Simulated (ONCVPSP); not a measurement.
```
Element                 : tungsten
Generator               : ONCVPSP 4.0.1
Type                    : optimised norm-conserving Vanderbilt (ONCV)
Functional              : PBEsol
Relativity              : fully relativistic
Frozen core             : [Kr] 4d10 4f14
Valence charge          : 14
Reference configuration : 5s2 5p6 5d4 6s2
Partial waves           : 5s+6s: rc 2.05 bohr, ncon 3, nbas 7, qcut 4.9 1/bohr, 2 projectors; 5p: rc 1.45 bohr, ncon 4, nbas 8, qcut 9.5 1/bohr, 2 projectors, debl 1.5 Ha; 5d: rc 1.70 bohr, ncon 3, nbas 8, qcut 6.5 1/bohr, 3 projectors, debl 2.3 Ha; f scattering state at 0.04 Ha: rc 1.55 bohr, ncon 4, nbas 9, qcut 7.7 1/bohr, 3 projectors, debl 0.8 Ha
Local potential         : polynomial inside 1.35 bohr (lpopt 3, dvloc0 0 Ha)
Core correction         : polynomial model core, fcfact 0.45
```

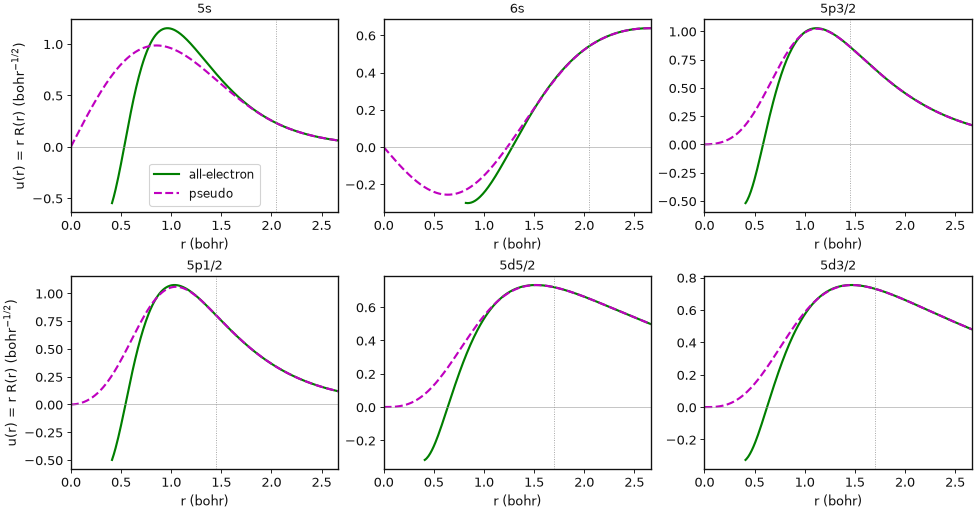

Partial waves u(r) = r R(r), all-electron (solid) and pseudo (dashed). Dotted lines mark the matching radii. The all-electron curves start outside the innermost oscillations, which aren't drawn.

Pseudo-waves: 5s has no node; 6s has a node at about 1.2 bohr; 5p3/2 has no node; 5p1/2 has no node; 5d5/2 has no node; 5d3/2 has no node. A node in 6s is expected, since a lower shell of the same l is also in the valence and the two must stay orthogonal.

* Cutoffs needed: 32 Ha and 37 Ha (the cutoffs at which the residual kinetic energy of the hardest occupied pseudo-wave falls to 1 and 0.1 mHa per electron)
* Ghost test: GHOST(-) flagged for f7/2 at -32.0 eV, f5/2 at -34.2 eV; no localised positive-energy state flagged (flags above 300 eV left out)
* Largest excitation error: -29 meV (all-electron minus pseudo) for 5s2 5p6 5d3 6s0, out of 4 test configurations
* rms error of d²Exc/dni dnj: 10.93 mHa without and 2.06 mHa with the model core

Time and hardware: the ONCVPSP run behind this took 11 s of wall time on one thread (processor not recorded).
